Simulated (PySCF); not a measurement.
C$_{4}$H$_{10}$ClFSi (SMILES CC(C)(F)[SiH2]CCl)

```xyz
17

C    -1.6295    0.6852   -1.1772
C    -0.6089   -0.1639   -0.4357
C    -1.2608   -0.9437    0.6975
F    -0.1182   -1.1131   -1.3566
Si    0.9316    0.8574    0.1244
C     2.2836   -0.3921    0.6232
Cl    3.7341    0.5202    1.1209
H    -1.9890    1.4766   -0.5261
H    -2.4735    0.0762   -1.4977
H    -1.1749    1.1330   -2.0572
H    -1.6415   -0.2537    1.4447
H    -2.0859   -1.5438    0.3167
H    -0.5411   -1.6114    1.1651
H     0.5610    1.6829    1.2761
H     1.4123    1.6578   -1.0002
H     2.0079   -1.0167    1.4700
H     2.5858   -1.0388   -0.1977
```

Geometry: GFN2-xTB.

Computed with wB97X-D/def2-SVPD, SCF density, gas phase in PySCF.

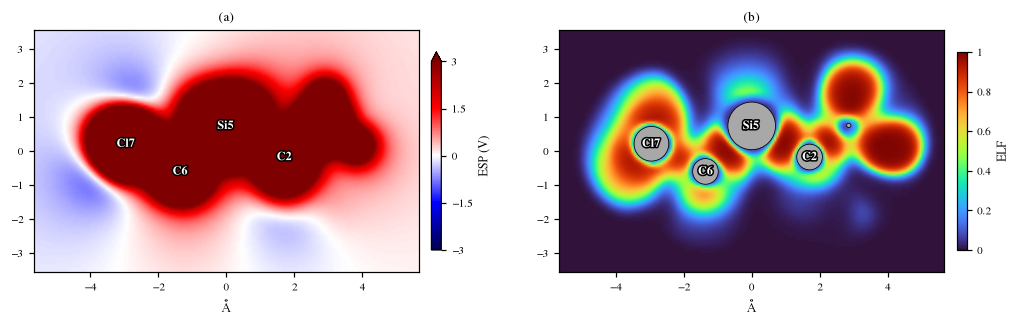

Figure 1. (a) molecular electrostatic potential; (b) ELF on the plane of atoms Si5, C6 and Cl7. Grey discs cover the atomic cores in the ELF map.

> Describe what can be read from this map.

Atoms in the plane: C, Si and Cl.
C–Cl (1.78 Å): the ELF peaks at about 0.90 between the atoms; a covalent bond.
C–Si (1.91 Å): the ELF peaks at about 1 between the atoms; a shared electron pair.
The ELF also peaks beside Cl7, away from the bonds: lone-pair regions.
In this plane, outside the dense part of the molecule, the potential is most negative (−0.8 V) near Cl7.

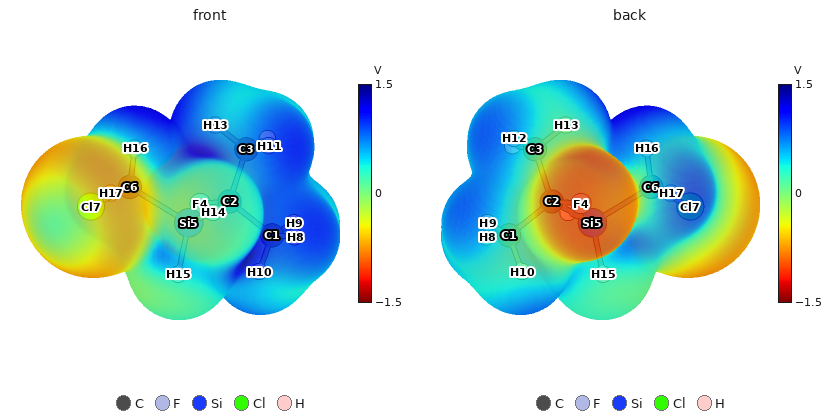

Figure 2. The electrostatic potential painted on the density surface at 0.002 e/bohr³, seen from the front and from behind; red is negative and blue positive.

> Which sites attract a positive test charge, and which a negative one?

A positive charge is drawn to the negative regions and a negative charge to the positive ones. The most negative region (about −1.0 V) lies over F4, the most positive (about +1.2 V) over Si5 and H16. Cl7 shows a σ-hole: about +0.2 V at the tip opposite its bond, against about −0.6 V on its flanks.

The TDDFT wB97X-D/def2-SVPD run behind this (17 atoms in its input) needed 2 min of wall time on one thread of Arm Neoverse N1, with a peak memory of 1 GiB. The host was shared with other jobs.
